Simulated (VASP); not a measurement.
# SrO: structure and properties in VASP, part 3 of 4

Aim: relax SrO, then compute properties on the relaxed cell. The start is a cell from a database of measured crystal structures.

VASP 6.6.1, plane waves and PAW; the level of theory is named at each step.

So far, gap on the k-mesh (eV): step 2 (full relaxation (PBE)) 3.28; step 3 (second relaxation) 3.38; step 6 (density of states (PBE)) 3.32. The relaxed cell has a = 5.205 Å (conventional setting).

## (7) Independent-particle dielectric function (PBE)

Level of this step: PBE; plane waves and PAW (Sr_sv, O) (VASP).

LOPTICS sums transitions from filled to empty bands. NBANDS is raised for it.

Contents of INCAR:

```
SYSTEM = SrO
PREC = Accurate
ENCUT = 520
EDIFF = 1E-06
NELM = 100
ISMEAR = 0
SIGMA = 0.05
LREAL = .FALSE.
ALGO = Normal
GGA = PE
NBANDS = 24
LORBIT = 11
LWAVE = .FALSE.
LCHARG = .FALSE.
KPAR = 2
LOPTICS = .TRUE.
NEDOS = 1500
CSHIFT = 0.1
```

Contents of POSCAR:

```
SrO
1.0
    0.0000000000      2.6023968496      2.6023968496
    2.6023968496      0.0000000000      2.6023968496
    2.6023968496      2.6023968496      0.0000000000
Sr O
1 1
Direct
    0.0000000000      0.0000000000      0.0000000000
    0.5000000000      0.5000000000      0.5000000000
```

Contents of KPOINTS:

```
Automatic mesh
0
Gamma
11 11 11
0 0 0
```

Potentials, in the order of the species: Sr_sv and O (PBE family, release 64).

The run is started by

```bash
> mpirun -np 2 vasp_std
```

Log:

```text
[... set-up lines as in an earlier step ...]
 entering main loop
       N       E                     dE             d eps       ncg     rms          rms(c)
DAV:   1     0.659770876374E+02    0.65977E+02   -0.76782E+03  2688   0.650E+02
DAV:   2    -0.117066716088E+02   -0.77684E+02   -0.73864E+02  3448   0.172E+02
DAV:   3    -0.142262401197E+02   -0.25196E+01   -0.24987E+01  3752   0.245E+01
DAV:   4    -0.142534978215E+02   -0.27258E-01   -0.27255E-01  3048   0.232E+00
DAV:   5    -0.142539042856E+02   -0.40646E-03   -0.40646E-03  3376   0.245E-01    0.154E+01
DAV:   6    -0.122175141707E+02    0.20364E+01   -0.27727E+00  2896   0.120E+01    0.189E+01
DAV:   7    -0.120649559847E+02    0.15256E+00   -0.14579E-01  3000   0.302E+00    0.103E+01
DAV:   8    -0.120519185490E+02    0.13037E-01   -0.13061E-01  3888   0.228E+00    0.109E+00
DAV:   9    -0.120544332424E+02   -0.25147E-02   -0.58047E-03  3304   0.331E-01    0.338E-01
DAV:  10    -0.120549671326E+02   -0.53389E-03   -0.51695E-04  3152   0.149E-01    0.742E-02
DAV:  11    -0.120550967220E+02   -0.12959E-03   -0.10375E-04  3304   0.553E-02    0.403E-02
DAV:  12    -0.120551124174E+02   -0.15695E-04   -0.16759E-05  3176   0.249E-02    0.121E-02
DAV:  13    -0.120551127030E+02   -0.28552E-06   -0.52346E-07  2728   0.438E-03
   1 F= -.12055113E+02 E0= -.12055113E+02  d E =-.149622E-10
 optical routines
 imaginary and real dielectric function
 recalculating local potential from charge density
 direction            1
 direction            2
 direction            3
```

Wall time 25 s (2 MPI ranks of AMD EPYC 7R43, shared host); peak memory 0.37 GiB; 48 s of CPU time.

From OUTCAR (step 7):

```text
   k-points           NKPTS =     56   k-points in BZ     NKDIM =     56   number of bands    NBANDS=     24

   NELECT =      16.0000    total number of electrons

 E-fermi :   1.6903

 k-point     1 :       0.0000    0.0000    0.0000
  band No.  band energies     occupation
    ...
      4     -12.6980      2.00000
      5     -12.6980      2.00000
      6       1.4950      2.00000
      7       1.4950      2.00000
      8       1.4950      2.00000
      9       5.2226      0.00000
     10       7.6234      0.00000
     11       7.6234      0.00000
     12       7.6234      0.00000
     13       9.7104      0.00000
    ...

  Total        0.0057460      0.0057460      0.0057460     -0.0000000      0.0000000     -0.0000000
  in kB        0.2611709      0.2611709      0.2611709     -0.0000000      0.0000000     -0.0000000
  external PRESSURE =       0.2611709 kB  Pullay stress =       0.0000000 kB

 POSITION                                       TOTAL-FORCE (eV/Angst)
 -----------------------------------------------------------------------------------
      0.00000      0.00000      0.00000         0.000000      0.000000     -0.000000
      2.60240      2.60240      2.60240        -0.000000     -0.000000      0.000000
 -----------------------------------------------------------------------------------
    total drift:                                0.000000      0.000000      0.000000

  FREE ENERGIE OF THE ION-ELECTRON SYSTEM (eV)
  ---------------------------------------------------
  free  energy   TOTEN  =       -12.0551127030 eV

  energy  without entropy=      -12.0551127029  energy(sigma->0) =      -12.05511270

 plasma frequency squared (from intraband transitions) (eV^2)
  --------------------------------------------------------------------------------------
       0.000       0.000      -0.000
       0.000       0.000       0.000
       0.000       0.000       0.000

[... 8 parts as in an earlier step ...]

[... 8 further parts left out ...]
```

These are independent-particle spectra without excitons or local fields, and fine structure depends on the mesh and on CSHIFT.

This step gave:

```yaml
bands: 24
fermi_energy: 1.690 eV
pressure: 0.02612 GPa
```

The imaginary dielectric function, xx has structure finer than the step of the table below, so its rows give means over 1 eV, whole bins alone (the curve runs from 0 to 25.0 eV). Peaks (eV: height): 4.3: 2.40, 5.0: 3.35, 7.5: 4.01, 9.2: 5.51, 13.1: 2.03, 21.6: 2.46, 23.3: 3.92.

Imaginary dielectric function, xx against photon energy; means over each step:

```
photon energy (eV)  imaginary dielectric function, xx
                 1                             0.0126
                 2                             0.0336
                 3                              0.177
                 4                               1.54
                 5                               2.27
                 6                               2.92
                 7                               3.50
                 8                               3.32
                 9                               4.28
                10                               3.21
                11                               1.97
                12                              0.912
                13                               1.34
                14                               1.16
                15                              0.552
                16                              0.466
                17                              0.892
                18                               1.08
                19                               1.52
                20                               1.62
                21                               1.95
                22                               2.01
                23                               3.17
                24                               2.61
```

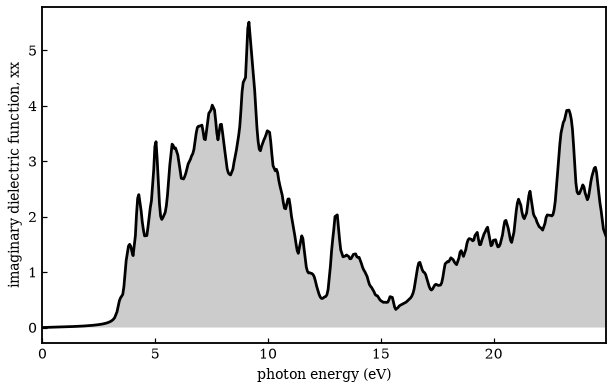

Imaginary dielectric function, xx against photon energy.

Real dielectric function, xx against photon energy:

| photon energy (eV) | real dielectric function, xx |
| --- | --- |
| 0.0 | 3.90 |
| 2.5 | 4.38 |
| 5.0 | 4.68 |
| 7.5 | 2.89 |
| 10.0 | 0.314 |
| 12.5 | 1.08 |
| 15.0 | 0.866 |
| 17.5 | 1.79 |
| 20.0 | 1.63 |
| 22.5 | 1.60 |

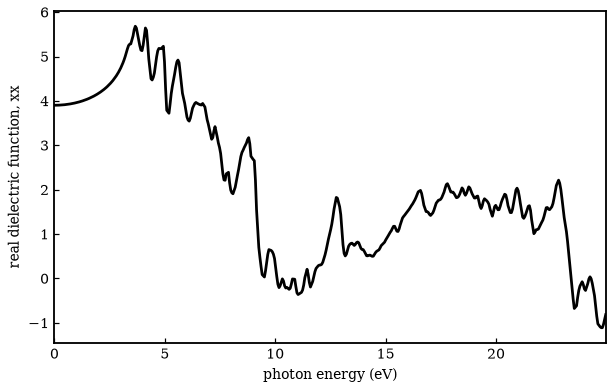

Real dielectric function, xx, plotted against photon energy.

The mean of ε2 over directions passes 5 % of its top at 3.31 eV, against a least direct gap of 3.44 eV on this mesh; what lies under the gap is the tail of the broadening by CSHIFT.

## (8) Bands along the symmetry lines (PBE + SOC)

This step: PBE, spin-orbit coupling; plane waves and PAW (Sr_sv, O) (VASP 6.6.1).

The mesh alone shows little of the dispersion and can miss band extrema, so KPOINTS_OPT adds a path through the symmetry points after the self-consistent cycle. Spin-orbit coupling needs spinors and the noncollinear program, where each band holds one electron.

Contents of INCAR:

```
SYSTEM = SrO
PREC = Accurate
ENCUT = 520
EDIFF = 1E-06
NELM = 100
ISMEAR = 0
SIGMA = 0.05
LREAL = .FALSE.
ALGO = Normal
GGA = PE
LNONCOLLINEAR = .TRUE.
MAGMOM = 0 0 0 0 0 0
NBANDS = 28
GGA_COMPAT = .FALSE.
LASPH = .TRUE.
LSORBIT = .TRUE.
LORBIT = 11
LWAVE = .FALSE.
LCHARG = .FALSE.
KPAR = 2
```

POSCAR is that of step 7.

Contents of KPOINTS:

```
Automatic mesh
0
Gamma
6 6 6
0 0 0
```

Contents of KPOINTS_OPT:

```
Line mode
16
Line-mode
Reciprocal
  0.00000000   0.00000000   0.00000000 GAMMA
  0.50000000   0.00000000   0.50000000 X

  0.50000000   0.00000000   0.50000000 X
  0.50000000   0.25000000   0.75000000 W

  0.50000000   0.25000000   0.75000000 W
  0.37500000   0.37500000   0.75000000 K

  0.37500000   0.37500000   0.75000000 K
  0.00000000   0.00000000   0.00000000 GAMMA

  0.00000000   0.00000000   0.00000000 GAMMA
  0.50000000   0.50000000   0.50000000 L

  0.50000000   0.50000000   0.50000000 L
  0.62500000   0.25000000   0.62500000 U

  0.62500000   0.25000000   0.62500000 U
  0.50000000   0.25000000   0.75000000 W

  0.50000000   0.25000000   0.75000000 W
  0.50000000   0.50000000   0.50000000 L

  0.50000000   0.50000000   0.50000000 L
  0.37500000   0.37500000   0.75000000 K

  0.62500000   0.25000000   0.62500000 U
  0.50000000   0.00000000   0.50000000 X
```

The run is started by

```bash
> mpirun -np 2 vasp_ncl
```

Log:

```text
[... set-up lines as in an earlier step ...]
 entering main loop
       N       E                     dE             d eps       ncg     rms          rms(c)
DAV:   1     0.850527342280E+02    0.85053E+02   -0.81505E+03   896   0.111E+03
DAV:   2    -0.850805332287E+01   -0.93561E+02   -0.87229E+02  1164   0.260E+02
DAV:   3    -0.142201477535E+02   -0.57121E+01   -0.56626E+01  1384   0.532E+01
DAV:   4    -0.143412199898E+02   -0.12107E+00   -0.12090E+00  1188   0.623E+00
DAV:   5    -0.143419637574E+02   -0.74377E-03   -0.74373E-03  1088   0.559E-01    0.209E+01
DAV:   6    -0.122679296296E+02    0.20740E+01   -0.72378E+00   924   0.208E+01    0.222E+01
DAV:   7    -0.121495833951E+02    0.11835E+00   -0.57771E-01  1076   0.616E+00    0.132E+01
DAV:   8    -0.121406432245E+02    0.89402E-02   -0.14531E-01   976   0.387E+00    0.186E+00
DAV:   9    -0.121409573426E+02   -0.31412E-03   -0.71550E-03  1328   0.634E-01    0.362E-01
DAV:  10    -0.121415027457E+02   -0.54540E-03   -0.61139E-04  1016   0.187E-01    0.169E-01
DAV:  11    -0.121421550803E+02   -0.65233E-03   -0.56489E-04   920   0.183E-01    0.286E-02
DAV:  12    -0.121421636017E+02   -0.85214E-05   -0.19405E-05  1200   0.369E-02    0.151E-02
DAV:  13    -0.121421711589E+02   -0.75572E-05   -0.13490E-05   992   0.331E-02    0.119E-02
DAV:  14    -0.121421713398E+02   -0.18091E-06   -0.86789E-07   936   0.106E-02
   1 F= -.12142171E+02 E0= -.12142171E+02  d E =-.679511E-15  mag=     0.0000    -0.0000     0.0000
 Start KPOINTS_OPT (optional k-point list driver)
k-point batch [1-16\160]
       N       E                     dE             ncg
DAV:   1    -0.102947475502E+04   -0.53812E+04      896
DAV:   2    -0.245997825243E+04   -0.14305E+04     1092
DAV:   3    -0.254913653849E+04   -0.89158E+02     1416
DAV:   4    -0.255134005946E+04   -0.22035E+01     1108
DAV:   5    -0.255135338496E+04   -0.13326E-01     1100
DAV:   6    -0.255135368239E+04   -0.29743E-03     1172
DAV:   7    -0.255135368865E+04   -0.62588E-05      948
DAV:   8    -0.255135368899E+04   -0.34233E-06      668
[...]
k-point batch [145-160\160]
       N       E                     dE             ncg
DAV:   1    -0.116301814091E+04   -0.11004E+05      896
DAV:   2    -0.250930676111E+04   -0.13463E+04     1156
DAV:   3    -0.257895797141E+04   -0.69651E+02     1308
DAV:   4    -0.258108638206E+04   -0.21284E+01     1304
DAV:   5    -0.258110121811E+04   -0.14836E-01     1232
DAV:   6    -0.258110139980E+04   -0.18169E-03     1276
DAV:   7    -0.258110140144E+04   -0.16381E-05     1120
DAV:   8    -0.258110140147E+04   -0.30536E-07      812
```

Wall time 2 min (2 MPI ranks); peak memory 0.44 GiB; 3.9 min of CPU time.

From OUTCAR (step 8):

```text
   k-points           NKPTS =     16   k-points in BZ     NKDIM =     16   number of bands    NBANDS=     28

   NELECT =      16.0000    total number of electrons

 E-fermi :   1.7728

 k-point     1 :       0.0000    0.0000    0.0000
  band No.  band energies     occupation
    ...
     12       1.4556      1.00000
     13       1.5146      1.00000
     14       1.5146      1.00000
     15       1.5146      1.00000
     16       1.5146      1.00000
     17       5.2210      0.00000
     18       5.2210      0.00000
     19       7.6112      0.00000
     20       7.6112      0.00000
     21       7.6112      0.00000
    ...

  Total        0.0032174      0.0032174      0.0032174     -0.0000000      0.0000000      0.0000000
  in kB        0.1462392      0.1462392      0.1462392     -0.0000000      0.0000000      0.0000000
  external PRESSURE =       0.1462392 kB  Pullay stress =       0.0000000 kB

 POSITION                                       TOTAL-FORCE (eV/Angst)
 -----------------------------------------------------------------------------------
      0.00000      0.00000      0.00000         0.000000      0.000000      0.000000
      2.60240      2.60240      2.60240        -0.000000     -0.000000     -0.000000
 -----------------------------------------------------------------------------------
    total drift:                                0.000000      0.000000      0.000000

  FREE ENERGIE OF THE ION-ELECTRON SYSTEM (eV)
  ---------------------------------------------------
  free  energy   TOTEN  =       -12.1421713398 eV

  energy  without entropy=      -12.1421713398  energy(sigma->0) =      -12.14217134

 Spin-Orbit-Coupling matrix elements
 Ion:    1  E_soc:     -0.1751951
 Ion:    2  E_soc:     -0.0003149

 magnetization (x)
# of ion       s       p       d       tot
------------------------------------------
    1        0.000   0.000  -0.000  -0.000
    2       -0.000   0.000   0.000  -0.000
--------------------------------------------------
tot         -0.000   0.000  -0.000  -0.000

 magnetization (y)
# of ion       s       p       d       tot
------------------------------------------
    1        0.000   0.000   0.000   0.000
    2        0.000   0.000   0.000   0.000
--------------------------------------------------
tot          0.000   0.000   0.000   0.000

 magnetization (z)
# of ion       s       p       d       tot
------------------------------------------
    1       -0.000   0.000   0.000  -0.000
    2       -0.000   0.000   0.000   0.000
--------------------------------------------------
tot         -0.000   0.000   0.000   0.000

[... 6 parts as in an earlier step ...]

[... 10 further parts left out ...]
```

LASPH is switched on together with spin-orbit coupling, so the change from the scalar run holds both.

Numbers from this step:

```yaml
scf_cycles: 14
bands: 28
irreducible_k_points: 16
free_energy_toten: -12.14 eV
fermi_energy: 1.773 eV
pressure: 0.01462 GPa
least_gap_on_mesh_and_path: 3.263 eV
least_direct_gap_on_mesh_and_path: 3.357 eV
conduction_bottom_at_k: 0.5, 0.5, 0
least_direct_gap_at_k: 0.5, 0.5, 0
```

On-site spin-orbit energy by atom:

```csv
atom,on-site spin-orbit energy (eV)
Sr1,-0.175
O2,0.000
```

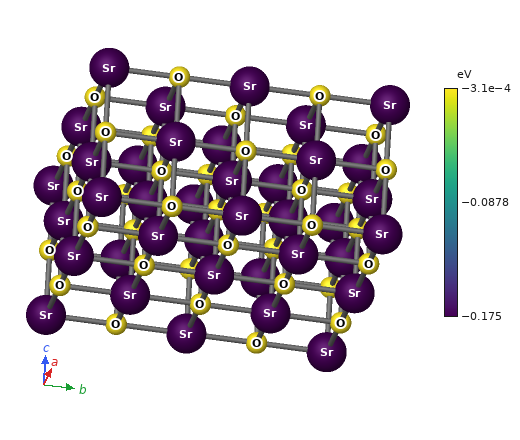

Atoms coloured by on-site spin-orbit energy. 2×2×1 conventional cells are drawn. Some periodic images of atoms are drawn too.

The electronic bands at the labelled points (eV, zero at the valence-band top; v1 is the highest filled band, c1 the lowest empty one):

| point | v4 | v3 | v2 | v1 | c1 | c2 | c3 | c4 |
| --- | --- | --- | --- | --- | --- | --- | --- | --- |
| Γ | 0.00 | 0.00 | 0.00 | 0.00 | 3.71 | 3.71 | 6.10 | 6.10 |
| X | -0.16 | -0.16 | -0.09 | -0.09 | 3.26 | 3.26 | 7.51 | 7.51 |
| W | -0.53 | -0.53 | -0.45 | -0.45 | 5.90 | 5.90 | 5.90 | 5.90 |
| K | -0.58 | -0.58 | -0.53 | -0.53 | 4.71 | 4.71 | 7.70 | 7.70 |
| Γ | 0.00 | 0.00 | 0.00 | 0.00 | 3.71 | 3.71 | 6.10 | 6.10 |
| L | -1.10 | -1.10 | -1.08 | -1.08 | 6.37 | 6.37 | 8.14 | 8.14 |
| U | -0.58 | -0.58 | -0.53 | -0.53 | 4.71 | 4.71 | 7.70 | 7.70 |
| W | -0.53 | -0.53 | -0.45 | -0.45 | 5.90 | 5.90 | 5.90 | 5.90 |
| L | -1.10 | -1.10 | -1.08 | -1.08 | 6.37 | 6.37 | 8.14 | 8.14 |
| K | -0.58 | -0.58 | -0.53 | -0.53 | 4.71 | 4.71 | 7.70 | 7.70 |
| jump to U | -0.58 | -0.58 | -0.53 | -0.53 | 4.71 | 4.71 | 7.70 | 7.70 |
| X | -0.16 | -0.16 | -0.09 | -0.09 | 3.26 | 3.26 | 7.51 | 7.51 |

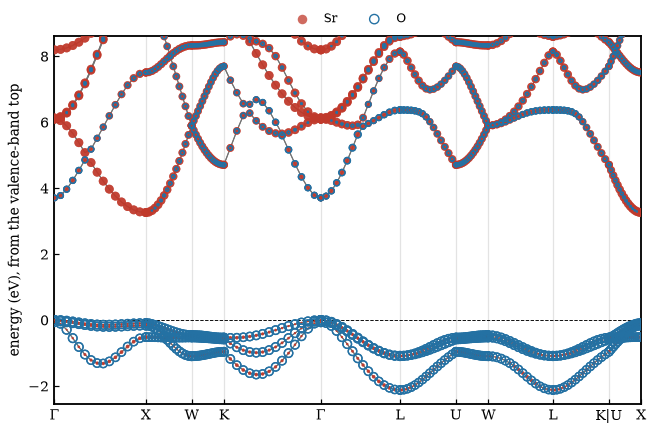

Electronic bands along the path; dots are coloured as in the legend, and their area grows with the weight.

The gap moves by -0.02 eV against PBE, which ran on another mesh.

## (9) Starting orbitals for the hybrid

This step: PBE; plane waves and PAW (Sr_sv, O) (VASP 6.6.1).

A hybrid converges badly from random orbitals, so a cheap semilocal run writes a WAVECAR on the same mesh first.

Contents of INCAR:

```
SYSTEM = SrO
PREC = Accurate
ENCUT = 520
EDIFF = 1E-05
NELM = 100
ISMEAR = 0
SIGMA = 0.05
LREAL = .FALSE.
ALGO = Normal
GGA = PE
NBANDS = 14
LORBIT = 11
LWAVE = .TRUE.
LCHARG = .FALSE.
KPAR = 2
```

POSCAR is that of step 8.

Contents of KPOINTS:

```
Automatic mesh
0
Gamma
5 5 5
0 0 0
```

The run is started by

```bash
> mpirun -np 2 vasp_std
```

Log:

```text
[... set-up lines as in an earlier step ...]
 entering main loop
       N       E                     dE             d eps       ncg     rms          rms(c)
DAV:   1     0.748672774201E+02    0.74867E+02   -0.83256E+03   280   0.111E+03
DAV:   2    -0.106262761449E+02   -0.85494E+02   -0.76529E+02   378   0.225E+02
DAV:   3    -0.141735334751E+02   -0.35473E+01   -0.35121E+01   346   0.435E+01
DAV:   4    -0.142520505381E+02   -0.78517E-01   -0.78452E-01   360   0.628E+00
DAV:   5    -0.142539438879E+02   -0.18933E-02   -0.18933E-02   364   0.785E-01    0.154E+01
DAV:   6    -0.122008146287E+02    0.20531E+01   -0.72776E+00   298   0.205E+01    0.182E+01
DAV:   7    -0.120628013461E+02    0.13801E+00   -0.40859E-01   310   0.537E+00    0.106E+01
DAV:   8    -0.120528120479E+02    0.99893E-02   -0.14168E-01   328   0.386E+00    0.389E-01
DAV:   9    -0.120539881673E+02   -0.11761E-02   -0.74558E-03   406   0.582E-01    0.262E-01
DAV:  10    -0.120543659069E+02   -0.37774E-03   -0.40010E-04   298   0.215E-01    0.140E-01
DAV:  11    -0.120546054642E+02   -0.23956E-03   -0.26330E-04   298   0.121E-01    0.413E-02
DAV:  12    -0.120546149875E+02   -0.95233E-05   -0.62783E-06   260   0.226E-02
   1 F= -.12054615E+02 E0= -.12054615E+02  d E =-.255241E-18
 writing wavefunctions
```

It took 4.2 s on 2 MPI ranks; peak memory 0.23 GiB; 7 s of CPU time.

From OUTCAR (step 9):

```text
   k-points           NKPTS =     10   k-points in BZ     NKDIM =     10   number of bands    NBANDS=     14

   NELECT =      16.0000    total number of electrons

 E-fermi :   1.7930

 k-point     1 :       0.0000    0.0000    0.0000
  band No.  band energies     occupation
    ...
      4     -12.6984      2.00000
      5     -12.6984      2.00000
      6       1.4951      2.00000
      7       1.4951      2.00000
      8       1.4951      2.00000
      9       5.2202      0.00000
     10       7.6227      0.00000
     11       7.6227      0.00000
     12       7.6227      0.00000
     13       9.7101      0.00000
    ...

  Total        0.0104724      0.0104724      0.0104724      0.0000000      0.0000000     -0.0000000
  in kB        0.4759971      0.4759971      0.4759971      0.0000000      0.0000000     -0.0000000
  external PRESSURE =       0.4759971 kB  Pullay stress =       0.0000000 kB

  FREE ENERGIE OF THE ION-ELECTRON SYSTEM (eV)
  ---------------------------------------------------
  free  energy   TOTEN  =       -12.0546149875 eV

  energy  without entropy=      -12.0546149875  energy(sigma->0) =      -12.05461499

[... 7 parts as in an earlier step ...]

[... 10 further parts left out ...]
```

A gap read on the k-mesh alone can miss the band edges.

This step gave:

```yaml
scf_cycles: 12
bands: 14
irreducible_k_points: 10
free_energy_toten: -12.05 eV
fermi_energy: 1.793 eV
pressure: 0.04760 GPa
conduction_bottom_at_k: 0.4, 0.4, 0
least_direct_gap_at_k: 0.4, 0.4, 0
gap_on_the_k_mesh: 3.462 eV
least_direct_gap_on_the_k_mesh: 3.591 eV
```

(Continued in part 4 of 4.)

[Lines on the potential files, build, host, timing and source positions are cut from VASP's logs without a mark.]

[Logs are printed without paths, hosts, clocks, repeated set-up lines and the standing remarks that a program may print on its own settings, such as how far it seeks lower states.]

[Hosts, paths, dates, database ids (printed as entryN), source tags and the programs' standing remarks are cut or masked in the printed files.]

[A measured line is paired with the nearest computed mode of its activity, which favours agreement.]

[In band tables of VASP the shares of atoms and orbitals are scaled to a sum of 1 inside the atoms' spheres.]
